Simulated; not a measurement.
# Ca on Cu(100): change of the work function

How does one ordered layer of Ca (hollow site) change the work function of Cu(100), and what dipole does each adsorbate carry?

Calculated with an electronic-structure code; plane-wave DFT, PBE, built-in PAW.

## (1) Set-up

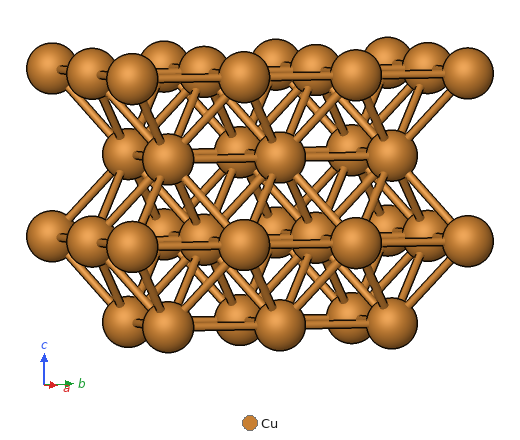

The starting structure, seen from the side, with the c axis up (copper orange). 2×3×1 cells are drawn. Some periodic images of atoms are drawn too.

The cell holds 4 atoms: 4 Cu. Its edges and angles: a = 2.553 Å, b = 2.553 Å, c = 23.415 Å, α = 90.0°, β = 90.0°, γ = 90.0°. Vacuum lies along c.

## (2) The clean slab

The bare slab comes first, as the zero from which every change is counted. The two lowest layers are held at bulk places and the upper ones relax. The dipole correction removes the false field that a one-sided slab makes across the periodic vacuum, so each face gets a flat vacuum level of its own.

Contents of input.yaml:

```yaml
crystal:
  lattice:
    - [2.5526554801, 0.0, 0.0]
    - [0.0, 2.5526554801, 0.0]
    - [0.0, 0.0, 23.415]
  atoms:
    - { symbol: Cu, position: [0.5, 0.5, 0.3843689942] }
    - { symbol: Cu, position: [0.0, 0.0, 0.4614563314] }
    - { symbol: Cu, position: [0.5, 0.5, 0.5385436686] }
    - { symbol: Cu, position: [0.0, 0.0, 0.6156310058] }
kpoints:
  mp_grid: { grid: [12, 12, 1] }
hamiltonian:
  xc: pbe
scf:
  occupations: { method: fermi_dirac, width: 0.1 }
  convergence: { dr2_threshold: 1.0e-08 }
efield:
  axis: 3
  dipole_correction: true
  ramp_position: 0.97
  ramp_width: 0.06
relax:
  f_tol: 0.02
  max_steps: 60
  constraints: [{ sites: [0, 1] }]
output:
  write_potential: true
  write_density: true
  volumetric_format: npy
```

The run is started by

```console
> dft run input.yaml --threads 4 --pin off --max-ram 6144MiB --backend cpu --events-out ev --progress --plain --runs-dir out
```

Numbers of over 12 decimals in the logs are rounded to 6 here.

Output:

```text
Engine: dft, x86_64-unknown-linux-gnu
Pseudopotentials: kind: paw
Pseudopotential: Cu, paw, valence charge 19, recommended cutoff 420 eV (normal), Cu.paw
Functional definition: PBE
  parameter kappa = 0.804
  parameter beta = 0.066725
  exchange = pbe_x(kappa = kappa, mu = beta*pi^2/3)
  correlation = pbe_c(beta = beta)
Crystal: 4 atoms, lattice volume = 152.573 Å³
Basis set: ecut = 420 eV, 3011 PW (Γ), exchange–correlation on 36×36×320 points (8 copies of the dense FFT grid, shifted against one another)
Bands: 46, of which v1, the nominal top of the filled ones, is band 38 counted from 1 (37 counted from 0)
Symmetry: 8 space group operations
k-points: 28 of 144
Non-local potential: Cu, projectors of the file, l = 0: 3, l = 1: 2, l = 2: 3, l = 3: 1
PAW form: soft (Blöchl's): semilocal exchange-correlation on the pseudo side does not see the compensation charge
PAW one-centre angular grid: Cu, 590 points (default); XC on 64 Gauss nodes
Initial density: superposition of atomic densities (neutral atoms: chi_scale 0, normalization atom), corrected by the library's trained network
Initial wavefunctions: pseudopotential atomic-orbital guess
Functional: x = pbe(κ = 0.804, μ = 0.219515), c = pbe(β = 0.066725)
SCF iter   1: F=—  HF=-26499.487320 eV  |F-HF|=—  |Δ(HF+E_count)|=         —  Δρ=1.44e-3  dr2=1.11e-2  ethr=1.77e-3  p=0.000 e·Å  D=5.79e-14 V/Å  ΔV_dip=-0.00 eV  dr2_dipole=9.35e-9  V_vac-E_F(+/−)=4.49/4.49 eV  ⟨swp⟩=8.7  Hψ=5648  notcnv=0  defer=4
efield: sawtooth ramp at fractional position 0.9700 (set: `efield.ramp_position`, or a place that a band, a saddle search or an elastic batch's reference lends), width 0.0600; the density the first Hamiltonian is built on has a dipole p = 0.000 e·Å; the dipole correction subtracts the counter field D = 5.79e-14 V/Å, which shifts the + side's vacuum level by -0.00 eV against the − side's; the planar-averaged density in the ramp window peaks in size at 3.2e-5 e/Å³
preconditioner: auto → LDOS  [metal: Δε(μ)=0.060 eV  Ē_g=8.062 eV  σ=0.100 eV  W_gap=0.15  n_scr=18 (ndim 8)  ℏωp=19.9 eV  f_vac=0.639  D(μ)=1.29/eV (n_scr^D=8)  β→1.0]
SCF iter   2: F=—  HF=-26499.492243 eV  |F-HF|=—  |Δ(HF+E_count)|=   4.92e-3  Δρ=1.83e-3  dr2=4.23e-3  ethr=1.46e-5  p=-0.000 e·Å  D=-6.14e-6 V/Å  ΔV_dip=0.00 eV  dr2_dipole=9.00e-8  V_vac-E_F(+/−)=4.58/4.58 eV  ⟨swp⟩=2.9  Hψ=2867  notcnv=0  defer=39
SCF iter   3: F=—  HF=-26499.491945 eV  |F-HF|=—  |Δ(HF+E_count)|=   2.98e-4  Δρ=1.46e-3  dr2=1.64e-3  ethr=5.57e-6  p=-0.000 e·Å  D=-3.99e-5 V/Å  ΔV_dip=0.00 eV  dr2_dipole=2.09e-7  V_vac-E_F(+/−)=4.57/4.57 eV  ⟨swp⟩=2.5  Hψ=2210  notcnv=0  defer=39
SCF iter   4: F=—  HF=-26499.491523 eV  |F-HF|=—  |Δ(HF+E_count)|=   4.22e-4  Δρ=1.91e-4  dr2=1.24e-4  ethr=2.16e-6  p=0.000 e·Å  D=2.29e-5 V/Å  ΔV_dip=-0.00 eV  dr2_dipole=3.74e-9  V_vac-E_F(+/−)=4.57/4.57 eV  ⟨swp⟩=2.0  Hψ=1832  notcnv=0  defer=39
SCF iter   5: F=—  HF=-26499.491528 eV  |F-HF|=—  |Δ(HF+E_count)|=   4.89e-6  Δρ=1.10e-4  dr2=2.44e-5  ethr=1.63e-7  p=-0.000 e·Å  D=-1.13e-5 V/Å  ΔV_dip=0.00 eV  dr2_dipole=1.49e-9  V_vac-E_F(+/−)=4.58/4.58 eV  ⟨swp⟩=2.1  Hψ=1761  notcnv=0  defer=39
SCF iter   6: F=—  HF=-26499.491522 eV  |F-HF|=—  |Δ(HF+E_count)|=   6.16e-6  Δρ=1.05e-4  dr2=1.04e-5  ethr=3.21e-8  p=0.000 e·Å  D=2.18e-5 V/Å  ΔV_dip=-0.00 eV  dr2_dipole=1.22e-8  V_vac-E_F(+/−)=4.58/4.58 eV  ⟨swp⟩=2.0  Hψ=1843  notcnv=0  defer=39
SCF iter   7: F=—  HF=-26499.491512 eV  |F-HF|=—  |Δ(HF+E_count)|=   1.00e-5  Δρ=2.78e-5  dr2=8.10e-7  ethr=1.37e-8  p=0.000 e·Å  D=4.92e-6 V/Å  ΔV_dip=-0.00 eV  dr2_dipole=2.22e-11  V_vac-E_F(+/−)=4.58/4.58 eV  ⟨swp⟩=2.1  Hψ=1730  notcnv=0  defer=39
SCF iter   8: F=—  HF=-26499.491526 eV  |F-HF|=—  |Δ(HF+E_count)|=   1.46e-5  Δρ=2.01e-5  dr2=4.10e-7  ethr=1.07e-9  p=0.000 e·Å  D=3.53e-6 V/Å  ΔV_dip=-0.00 eV  dr2_dipole=2.40e-9  V_vac-E_F(+/−)=4.58/4.58 eV  ⟨swp⟩=2.0  Hψ=1851  notcnv=0  defer=39
SCF iter   9: F=—  HF=-26499.491526 eV  |F-HF|=—  |Δ(HF+E_count)|=   1.27e-7  Δρ=8.58e-6  dr2=8.09e-8  ethr=5.39e-10  p=0.000 e·Å  D=5.29e-7 V/Å  ΔV_dip=-0.00 eV  dr2_dipole=3.77e-10  V_vac-E_F(+/−)=4.58/4.58 eV  ⟨swp⟩=2.0  Hψ=1812  notcnv=0  defer=39
SCF iter  10: F=-26499.491526 eV  HF=-26499.491526 eV  |F-HF|=5.54e-8  |Δ(HF+E_count)|=   3.79e-8  Δρ=1.15e-6  dr2=1.63e-9  ethr=1.32e-11  p=0.000 e·Å  D=2.43e-7 V/Å  ΔV_dip=-0.00 eV  dr2_dipole=8.16e-12  V_vac-E_F(+/−)=4.58/4.58 eV  ⟨swp⟩=8.1  Hψ=9207  notcnv=0
SCF 1 converged in 10 iterations: F = -26499.491526 eV  dr2 = 1.63e-9
  greatest PAW one-centre occupation: 1.000 electrons in one spin orbital (limit 2), on the Cu atom at site 3 (counted from 0), in its partial waves of l = 0
relax step   1: F+E_penalty+E_count = -26499.49152650 eV  Δ(F+E_penalty+E_count) = +0.000e0 eV  max|allowed force component| = 2.181e-1 eV/Å  Δτ_max = 0.0000 Å  (10 SCF iters, accepted)
Initial density: handed on by an earlier stage of this run
Initial wavefunctions: those handed on with the density
iter 1 solved again at ethr=4.94e-7 eV; its pass at ethr=3.10e-3 eV (dr2=3.76e-4 eV) is discarded
SCF iter   1: F=—  HF=-26499.493645 eV  |F-HF|=—  |Δ(HF+E_count)|=         —  Δρ=7.18e-4  dr2=3.81e-4  ethr=4.94e-7  p=0.000 e·Å  D=6.51e-7 V/Å  ΔV_dip=-0.00 eV  dr2_dipole=5.33e-7  V_vac-E_F(+/−)=4.58/4.58 eV  ⟨swp⟩=2.8  Hψ=4247  notcnv=0  defer=52
efield: sawtooth ramp at fractional position 0.9700 (set: `efield.ramp_position`, or a place that a band, a saddle search or an elastic batch's reference lends), width 0.0600; the density the first Hamiltonian is built on has a dipole p = 0.000 e·Å; the dipole correction subtracts the counter field D = 6.51e-7 V/Å, which shifts the + side's vacuum level by -0.00 eV against the − side's; the planar-averaged density in the ramp window peaks in size at 2.3e-5 e/Å³
preconditioner: auto → LDOS  [metal: Δε(μ)=0.090 eV  Ē_g=8.129 eV  σ=0.100 eV  W_gap=0.22  n_scr=18 (ndim 8)  ℏωp=19.9 eV  f_vac=0.638  D(μ)=1.28/eV (n_scr^D=8)  β→1.0]
SCF iter   2: F=—  HF=-26499.493463 eV  |F-HF|=—  |Δ(HF+E_count)|=   1.81e-4  Δρ=1.93e-4  dr2=8.92e-5  ethr=4.94e-7  p=0.000 e·Å  D=2.69e-4 V/Å  ΔV_dip=-0.01 eV  dr2_dipole=1.27e-5  V_vac-E_F(+/−)=4.58/4.58 eV  ⟨swp⟩=2.1  Hψ=2198  notcnv=0  defer=52
SCF iter   3: F=—  HF=-26499.493459 eV  |F-HF|=—  |Δ(HF+E_count)|=   4.11e-6  Δρ=1.84e-4  dr2=3.53e-5  ethr=1.17e-7  p=0.000 e·Å  D=1.03e-4 V/Å  ΔV_dip=-0.00 eV  dr2_dipole=5.88e-7  V_vac-E_F(+/−)=4.58/4.58 eV  ⟨swp⟩=2.0  Hψ=1859  notcnv=0  defer=52
SCF iter   4: F=—  HF=-26499.493454 eV  |F-HF|=—  |Δ(HF+E_count)|=   5.56e-6  Δρ=9.12e-5  dr2=8.65e-6  ethr=4.64e-8  p=0.000 e·Å  D=1.63e-4 V/Å  ΔV_dip=-0.00 eV  dr2_dipole=1.04e-7  V_vac-E_F(+/−)=4.58/4.58 eV  ⟨swp⟩=2.0  Hψ=1849  notcnv=0  defer=52
SCF iter   5: F=—  HF=-26499.493458 eV  |F-HF|=—  |Δ(HF+E_count)|=   4.49e-6  Δρ=2.20e-5  dr2=5.03e-7  ethr=1.14e-8  p=0.000 e·Å  D=1.56e-4 V/Å  ΔV_dip=-0.00 eV  dr2_dipole=1.16e-8  V_vac-E_F(+/−)=4.58/4.58 eV  ⟨swp⟩=2.0  Hψ=1786  notcnv=0  defer=52
SCF iter   6: F=—  HF=-26499.493458 eV  |F-HF|=—  |Δ(HF+E_count)|=   2.31e-7  Δρ=1.23e-5  dr2=1.50e-7  ethr=6.62e-10  p=0.000 e·Å  D=1.63e-4 V/Å  ΔV_dip=-0.00 eV  dr2_dipole=2.73e-9  V_vac-E_F(+/−)=4.58/4.58 eV  ⟨swp⟩=2.0  Hψ=1850  notcnv=0  defer=52
SCF iter   7: F=-26499.493458 eV  HF=-26499.493458 eV  |F-HF|=7.93e-9  |Δ(HF+E_count)|=   8.21e-8  Δρ=2.24e-6  dr2=5.35e-9  ethr=1.32e-11  p=0.000 e·Å  D=1.65e-4 V/Å  ΔV_dip=-0.00 eV  dr2_dipole=6.31e-12  V_vac-E_F(+/−)=4.58/4.58 eV  ⟨swp⟩=8.2  Hψ=9392  notcnv=0
SCF 2 converged in 7 iterations: F = -26499.493458 eV  dr2 = 5.35e-9
  greatest PAW one-centre occupation: 1.000 electrons in one spin orbital (limit 2), on the Cu atom at site 0 (counted from 0), in its partial waves of l = 0
relax step   2: F+E_penalty+E_count = -26499.49345845 eV  Δ(F+E_penalty+E_count) = -1.932e-3 eV  max|allowed force component| = 1.395e-1 eV/Å  Δτ_max = 0.0117 Å  (7 SCF iters, accepted)
SCF iter   1: F=—  HF=-26499.495289 eV  |F-HF|=—  |Δ(HF+E_count)|=         —  Δρ=1.19e-3  dr2=9.92e-4  ethr=1.36e-5  p=0.000 e·Å  D=1.65e-4 V/Å  ΔV_dip=-0.00 eV  dr2_dipole=3.15e-9  V_vac-E_F(+/−)=4.58/4.58 eV  ⟨swp⟩=3.2  Hψ=3121  notcnv=0  defer=52
efield: sawtooth ramp at fractional position 0.9700 (set: `efield.ramp_position`, or a place that a band, a saddle search or an elastic batch's reference lends), width 0.0600; the density the first Hamiltonian is built on has a dipole p = 0.000 e·Å; the dipole correction subtracts the counter field D = 1.65e-4 V/Å, which shifts the + side's vacuum level by -0.00 eV against the − side's; the planar-averaged density in the ramp window peaks in size at 2.2e-5 e/Å³
preconditioner: auto → LDOS  [metal: Δε(μ)=0.088 eV  Ē_g=8.129 eV  σ=0.100 eV  W_gap=0.21  n_scr=18 (ndim 8)  ℏωp=19.9 eV  f_vac=0.638  D(μ)=1.29/eV (n_scr^D=8)  β→1.0]
SCF iter   2: F=—  HF=-26499.494821 eV  |F-HF|=—  |Δ(HF+E_count)|=   4.68e-4  Δρ=3.85e-4  dr2=2.55e-4  ethr=1.31e-6  p=0.000 e·Å  D=5.86e-4 V/Å  ΔV_dip=-0.01 eV  dr2_dipole=3.47e-5  V_vac-E_F(+/−)=4.57/4.58 eV  ⟨swp⟩=2.0  Hψ=2546  notcnv=0  defer=52
SCF iter   3: F=—  HF=-26499.494792 eV  |F-HF|=—  |Δ(HF+E_count)|=   2.89e-5  Δρ=4.05e-4  dr2=1.71e-4  ethr=3.36e-7  p=0.000 e·Å  D=4.58e-4 V/Å  ΔV_dip=-0.01 eV  dr2_dipole=3.20e-6  V_vac-E_F(+/−)=4.57/4.58 eV  ⟨swp⟩=2.2  Hψ=2080  notcnv=0  defer=52
SCF iter   4: F=—  HF=-26499.494770 eV  |F-HF|=—  |Δ(HF+E_count)|=   2.21e-5  Δρ=6.85e-5  dr2=6.36e-6  ethr=2.25e-7  p=0.000 e·Å  D=4.56e-4 V/Å  ΔV_dip=-0.01 eV  dr2_dipole=2.49e-7  V_vac-E_F(+/−)=4.57/4.58 eV  ⟨swp⟩=2.0  Hψ=1803  notcnv=0  defer=52
SCF iter   5: F=—  HF=-26499.494796 eV  |F-HF|=—  |Δ(HF+E_count)|=   2.60e-5  Δρ=2.59e-5  dr2=9.68e-7  ethr=8.37e-9  p=0.000 e·Å  D=4.76e-4 V/Å  ΔV_dip=-0.01 eV  dr2_dipole=9.10e-8  V_vac-E_F(+/−)=4.57/4.58 eV  ⟨swp⟩=2.9  Hψ=1992  notcnv=0  defer=52
SCF iter   6: F=—  HF=-26499.494796 eV  |F-HF|=—  |Δ(HF+E_count)|=   1.95e-7  Δρ=7.49e-6  dr2=6.43e-8  ethr=1.27e-9  p=0.000 e·Å  D=4.75e-4 V/Å  ΔV_dip=-0.01 eV  dr2_dipole=4.68e-9  V_vac-E_F(+/−)=4.57/4.58 eV  ⟨swp⟩=2.0  Hψ=1717  notcnv=0  defer=52
SCF iter   7: F=—  HF=-26499.494796 eV  |F-HF|=—  |Δ(HF+E_count)|=   2.24e-7  Δρ=3.81e-6  dr2=1.47e-8  ethr=1.32e-11  p=0.000 e·Å  D=4.89e-4 V/Å  ΔV_dip=-0.01 eV  dr2_dipole=1.13e-10  V_vac-E_F(+/−)=4.57/4.58 eV  ⟨swp⟩=9.8  Hψ=8995  notcnv=0
SCF iter   8: F=—  HF=-26499.494796 eV  |F-HF|=—  |Δ(HF+E_count)|=   7.59e-8  Δρ=3.61e-6  dr2=1.52e-8  ethr=1.32e-11  p=0.000 e·Å  D=4.94e-4 V/Å  ΔV_dip=-0.01 eV  dr2_dipole=3.72e-10  V_vac-E_F(+/−)=4.57/4.58 eV  ⟨swp⟩=9.1  Hψ=8386  notcnv=0
SCF iter   9: F=-26499.494796 eV  HF=-26499.494796 eV  |F-HF|=1.20e-9  |Δ(HF+E_count)|=   1.28e-8  Δρ=1.23e-6  dr2=2.58e-9  ethr=1.32e-11  p=0.000 e·Å  D=4.96e-4 V/Å  ΔV_dip=-0.01 eV  dr2_dipole=1.01e-10  V_vac-E_F(+/−)=4.57/4.58 eV  ⟨swp⟩=6.8  Hψ=8432  notcnv=0
SCF 3 converged in 9 iterations: F = -26499.494796 eV  dr2 = 2.58e-9
relax step   3: F+E_penalty+E_count = -26499.49479638 eV  Δ(F+E_penalty+E_count) = -1.338e-3 eV  max|allowed force component| = 2.096e-3 eV/Å  Δτ_max = 0.0196 Å  (9 SCF iters, accepted)
NSCF: frozen V_eff on 28 k-points
the band table was solved once a step of the walk had ended and its energy, with any forces and stress, was formed, with the checks that follow a solve (6803 applications of the Hamiltonian). They found nothing against the state; the energy, forces and stress were not computed again (output.eigenvalues in the input reference)
WARN: The output density's exchange-correlation potential varies sharply where the density is thin. Do not read a vacuum level from v_tot or v_xc, or from such a field of the output density. On a cell that repeats whose density bears no net charge and no dipole along the vacuum's axis use v_es (v_loc + v_h of the components); under efield.dipole_correction with no amplitude use v_es + v_field, which holds any externa [...]
SCF converged after 9 iterations
Free energy (F): -26499.494796 eV
Harris-Foulkes:  -26499.494796 eV  (|F-HF|=1.20e-9)
Internal energy: -26499.450325 eV  (E = F + TS)
E sigma→0 (E₀):  -26499.472561 eV
Entropy (-TS):   -0.044472 eV (-11.118 meV/atom)
Fermi energy:    2.077824 eV
Dipole field:    D = 0.000480 V/Å  (p = 0.000405 e·Å, saw-weighted, corrected)
Work function:   Φ+ = 4.5707 eV   Φ− = 4.5819 eV
Levels:          The Fermi level and band energies are counted from a zero that moves with the ramp; work functions are not
--- Per-component energies (eV) ---
  E_band       = -2536.166482
  E_kinetic    = 1198.309529
  E_local      = -168854.319009  (includes V_loc(G=0)·N_el)
  E_nonlocal   = 1567.140430
  E_hartree    = 82915.851882
  E_xc         = -355.051920
  E_vxc        = -457.887175  (∫ρ·V_xc dr)
  E_paw        = -6658.907342  (= ΣΔE_a)
  E_vpaw       = -1821.114879  (= ΣTr[D̂ρ^β])
  E_aug_tail   = 0.001125  (compensation charges beyond the density's cutoff)
  E_efield     = 0.000000  (sawtooth field / dipole correction)
  E_vefield    = -0.000313  (∫n·V_field dr)
  E_ewald      = 63687.524979
  E_smearing   = -0.044472  (= −TS)
  E_closure    = -0.000000  (closes the sum)
  Σ components = -26499.494796   (vs F -26499.494796, Δ=0.00e0)
--- Forces (eV/Å), atoms counted from 1 ---
  atom   1  Cu     0.00000000     0.00000000     0.10441412
  atom   2  Cu    -0.00000000     0.00000000    -0.10661308
  atom   3  Cu     0.00000000     0.00000000     0.00010998
  atom   4  Cu    -0.00000000     0.00000000     0.00209610
  max |Σ_I F_I| component: 7.12e-6 eV/Å
--- Band table (eV; the first three rows and the last of 28) ---
  k-point 0: bands = [... 34 lower, 0.3997, 0.6183, 0.6474, 0.6474, 0.6479, 1.6164, 3.1949, 6.4525, ... 4 higher]
  k-point 1: bands = [... 34 lower, 0.4671, 0.5052, 0.5494, 0.6055, 0.6780, 1.9009, 3.5303, 6.6065, ... 4 higher]
  k-point 2: bands = [... 34 lower, 0.4625, 0.4862, 0.5546, 0.6159, 0.6727, 2.5350, 4.3478, 7.0666, ... 4 higher]
  k-point 27: bands = [... 34 lower, 1.0039, 1.0231, 4.5597, 4.5597, 6.7457, 6.7457, 9.5125, 9.5174, ... 4 higher]
--- Relaxed structure (3 steps of the walk, 3 accepted, 0 SCFs on fresh bases) ---
  F+E_penalty+E_count = -26499.49479638 eV   max|allowed force component| = 2.096e-3 eV/Å
  atoms:
    - { symbol: Cu, position: [0.5, 0.5, 0.384369] }
    - { symbol: Cu, position: [0.0, 0.0, 0.461456] }
    - { symbol: Cu, position: [0.5, 0.5, 0.539882] }
    - { symbol: Cu, position: [0, 0.0, 0.615758] }
```

Elapsed: 5 s, on 4 threads of AMD EPYC 9R45, shared host; peak memory 0.55 GiB; 19 s of CPU time.

Relaxation path:

| step | energy less that of the first step (eV) | largest force component (eV/Å) |
| --- | --- | --- |
| 1 | 0.0000 | 0.2181 |
| 2 | -0.0019 | 0.1395 |
| 3 | -0.0033 | 0.0021 |

Forces are held to the 8 operations that the run works with; a distortion that breaks them can't arise in this run.

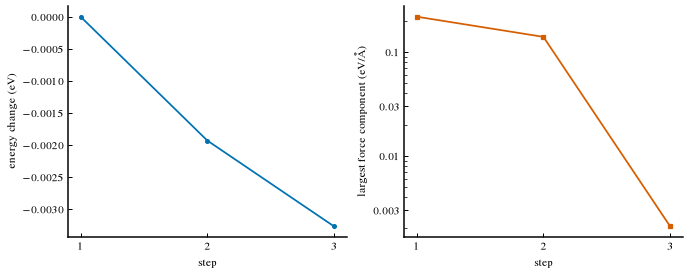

Energy and largest force along the relaxation.

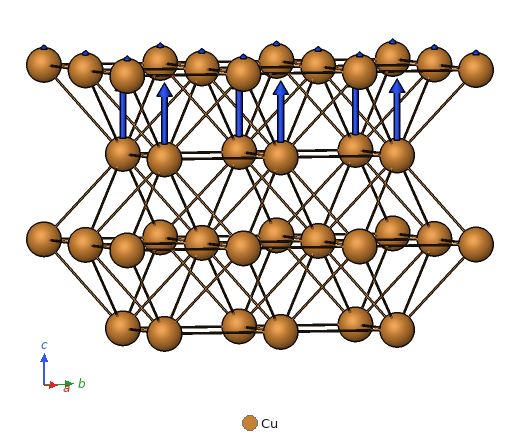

Displacements in the relaxation, exaggerated; the longest in the cell stands for 0.03 Å. 2×3×1 cells are drawn. Some periodic images of atoms are drawn too.

The atoms that moved most (Å):

| atom | dx | dy | dz | length |
| --- | --- | --- | --- | --- |
| Cu3 | 0.000 | 0.000 | 0.031 | 0.031 |

Final coordinates:

```xyz
4
Lattice="2.5527 0.0000 0.0000 0.0000 2.5527 0.0000 0.0000 0.0000 23.4150" Properties=species:S:1:pos:R:3
Cu    1.2763    1.2763    9.0000
Cu    0.0000    0.0000   10.8050
Cu    1.2763    1.2763   12.6413
Cu    0.0000    0.0000   14.4180
```

Numbers from this step:

```
energy at zero smearing   : -26499.4726 eV
work function, upper face : 4.571 eV
dipole along the normal   : 4.05e-4 e·Å
```

Running mean over 1.805 Å of the planar mean; the ramp of the sawtooth is left out. Table of electron's electrostatic potential energy less the Fermi level by z:

| z (Å) | electron's electrostatic potential energy less the Fermi level (eV) |
| --- | --- |
| 3 | 4.58 |
| 4 | 4.58 |
| 5 | 4.58 |
| 6 | 4.54 |
| 7 | 4.10 |
| 8 | -1.44 |
| 9 | -8.30 |
| 10 | -8.72 |
| 11 | -8.72 |
| 12 | -8.55 |
| 13 | -8.94 |
| 14 | -8.80 |
| 15 | -5.53 |
| 16 | 3.08 |
| 17 | 4.46 |
| 18 | 4.56 |
| 19 | 4.57 |
| 20 | 4.57 |

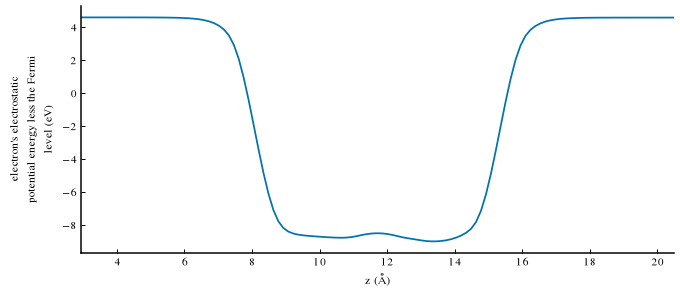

Electron's electrostatic potential energy less the Fermi level, plotted against z.

The relaxation took 3 steps and lowered the energy by 0.0033 eV; the largest force on the free atoms ends at 0.0021 eV/Å.

The work function of the upper face is 4.57 eV.

[end of part 1 of 2]

[Logs are printed without paths, hosts, clocks, repeated set-up lines and the standing remarks that a program may print on its own settings, such as how far it seeks lower states.]

[Hosts, paths, dates, database ids (printed as entryN), source tags and the programs' standing remarks are cut or masked in the printed files.]

[Maps of the electrostatic potential energy from the program leave out the sawtooth potential of an applied field or a dipole correction, so their vacuum need not be flat; planar profiles and work functions include it.]
